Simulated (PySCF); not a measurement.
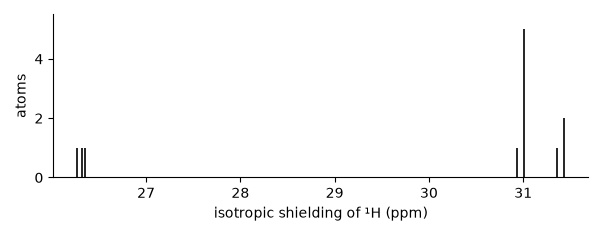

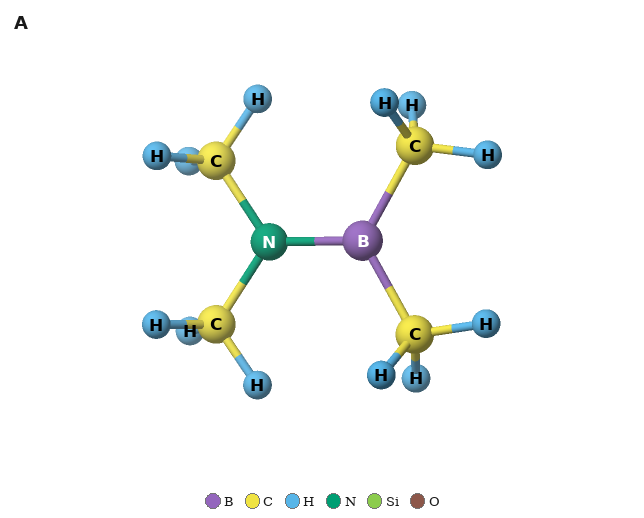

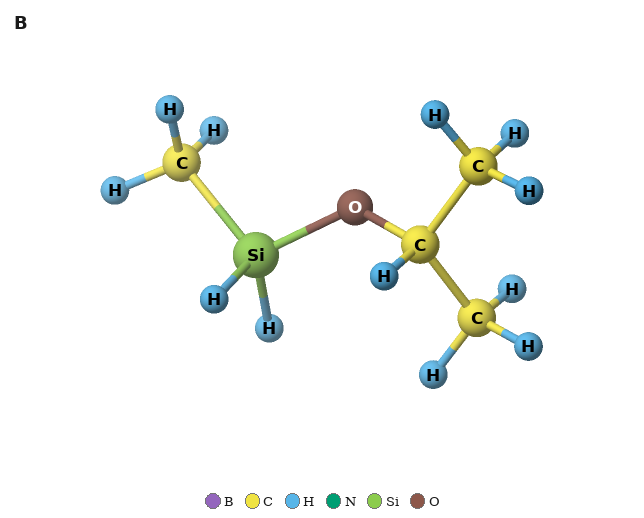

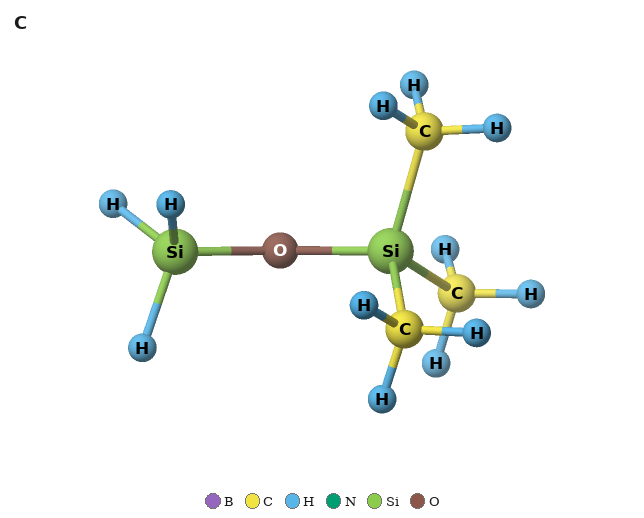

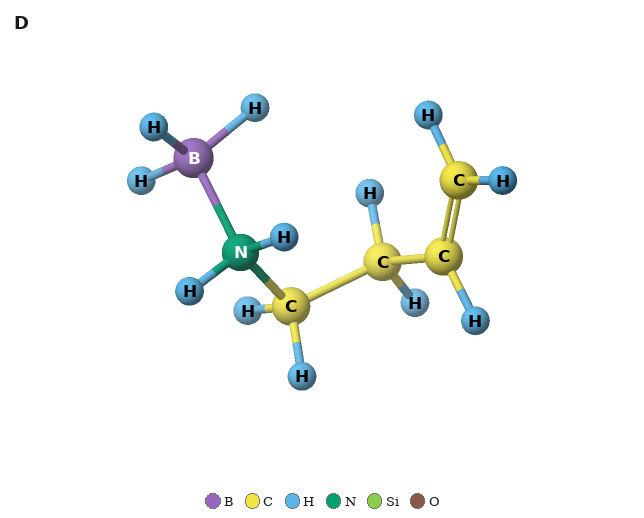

The sticks are computed shieldings of one of the molecules, for one fixed geometry (PBE0-D3(BJ)/def2-SVP) with near-equal lines merged to their mean. Low shielding means a high chemical shift. Method: GIAO PBE0/pcSseg-1 NMR shielding, non-relativistic, gas phase (PySCF 2.14.0).

**Match the spectrum to a structure.**

C, `C[Si](C)(C)O[SiH3]`. Its 12 H atoms give lines at 26.27, 26.32, 26.36, 30.94, 31.01 (5 atoms), 31.35, 31.43 (2 atoms) ppm.

Time and hardware: 4 timed runs behind this (PBE0/pcSseg-1 NMR shielding; inputs of 18 atoms) took 20 to 32 s of wall time each, on one thread of Arm Neoverse V1. The hosts were shared, so the times are rough.
